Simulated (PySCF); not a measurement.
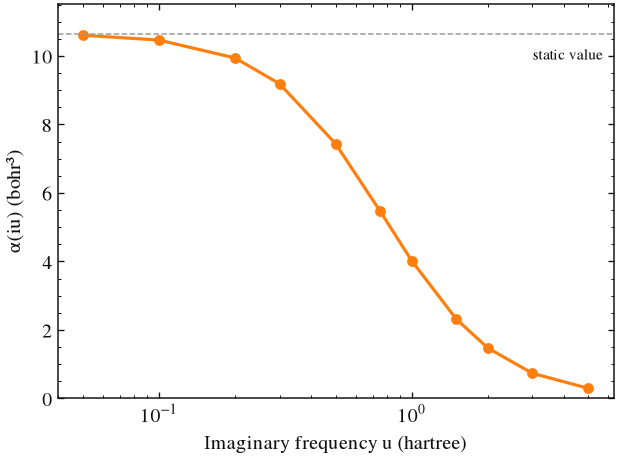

Dipole polarisability at imaginary frequency of Kr⁺ ([Ar] 3d¹⁰ 4s² 4p⁵). Coupled response at the BHandHLYP level; PySCF, dyall-av2z, non-relativistic, unrestricted single determinants, no spin-orbit coupling.

Give the static polarisability, its fall-off and C₆.

The static dipole polarisability is 10.7 bohr³; α(iu) falls to half of it near u = 0.77 hartree. The Casimir–Polder integral gives C₆ = 65.9 hartree bohr⁶ for two such species.
